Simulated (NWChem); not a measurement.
**Si2H4ClF: single-point calculation**

The run: single-point calculation of Si2H4ClF. Method and program: HF/STO-3G, RHF (NWChem 7.3.0).

A bond length was changed on purpose from its optimised value.

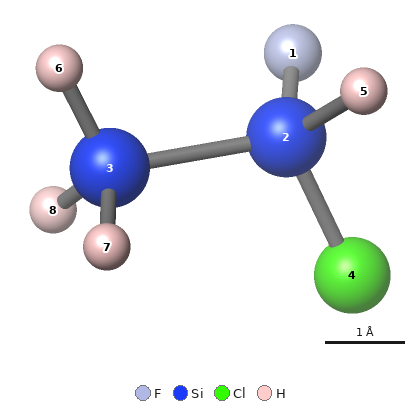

Figure 1. The input geometry (ball-and-stick view, seen at a tilt; atoms are numbered from 1 in the order of the input). Bond lengths as drawn: Cl–Si 2.05 Å, F–Si 1.60 Å, H–Si 1.48 to 1.70 Å and Si–Si 2.34 Å.

Summary

```tsv
quantity	value
outcome	converged
total energy	−1126.208616 hartree
basis functions	36
HOMO	−8.75 eV
LUMO	8.30 eV
dipole moment	3.08 D
hardware	1 thread of AMD EPYC (Zen 5), 32 GiB of memory available, shared host
wall time	2.2 s
peak memory	0.099 GiB
```

Input
```python
from ase import Atoms
from ase.calculators.nwchem import NWChem

system = Atoms(['F', 'Si', 'Si', 'Cl', 'H', 'H', 'H', 'H'], positions=[
    [-1.475946, 1.670392, 0.269905],
    [-0.529846, 0.686392, -0.558995],
    [0.392054, -0.919408, 0.870005],
    [-1.681046, -0.256508, -1.967195],
    [0.596600, 1.655400, -1.392300],
    [1.208754, -0.257508, 1.921005],
    [1.256554, -1.820208, 0.064305],
    [-0.703546, -1.700508, 1.498305],
])

calc = NWChem(
    label='test',
    theory='scf',
    memory='2200 mb',
    basis='STO-3G',
    basispar='spherical bse',
    scf={'nopen': '0', 'rhf': None, 'thresh': '1e-08', 'maxiter': '80'},
    task='energy',
)
system.calc = calc

e = system.get_potential_energy()
print(f"E = {e:.6f} eV")
print("dipole (e A):", system.get_dipole_moment().round(4))
```

File test.nwi
```
title "test"

permanent_dir test

scratch_dir test

start test

geometry units angstrom nocenter noautosym noautoz
  F  -1.4759460000000000e+00 1.6703920000000001e+00 2.6990500000000001e-01
  Si -5.2984600000000004e-01 6.8639200000000000e-01 -5.5899500000000002e-01
  Si 3.9205400000000001e-01 -9.1940800000000000e-01 8.7000500000000003e-01
  Cl -1.6810460000000000e+00 -2.5650800000000001e-01 -1.9671950000000000e+00
  H  5.9660000000000002e-01 1.6554000000000000e+00 -1.3923000000000001e+00
  H  1.2087540000000001e+00 -2.5750800000000001e-01 1.9210050000000001e+00
  H  1.2565539999999999e+00 -1.8202080000000000e+00 6.4305000000000001e-02
  H  -7.0354600000000000e-01 -1.7005079999999999e+00 1.4983050000000000e+00
end

memory 2200 mb

basis spherical bse noprint
   * library STO-3G
end

scf
  nopen 0
  rhf
  thresh 1e-08
  maxiter 80
end

task scf energy
```

Launch command:
```bash
export ASE_NWCHEM_COMMAND="nwchem PREFIX.nwi > PREFIX.nwo"
python run.py
```

What the program printed
```
E = -30645.697397 eV
dipole (e A): [0.4867 0.0382 0.4168]
```

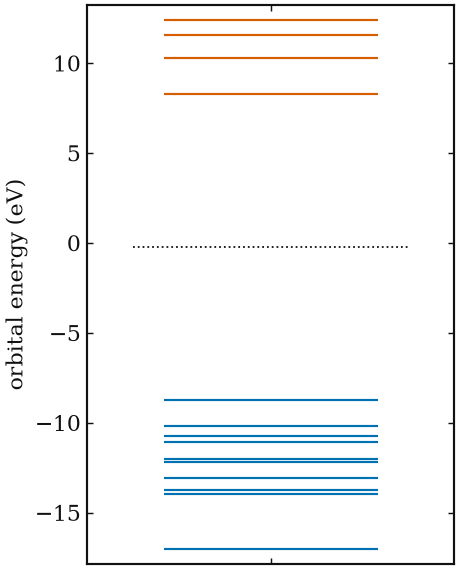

Figure 2. Orbital energies near the frontier; the dotted line parts filled from empty levels, and levels within 0.02 eV of each other stand side by side. Highest filled −8.75 eV, lowest empty 8.30 eV, 17.05 eV apart.
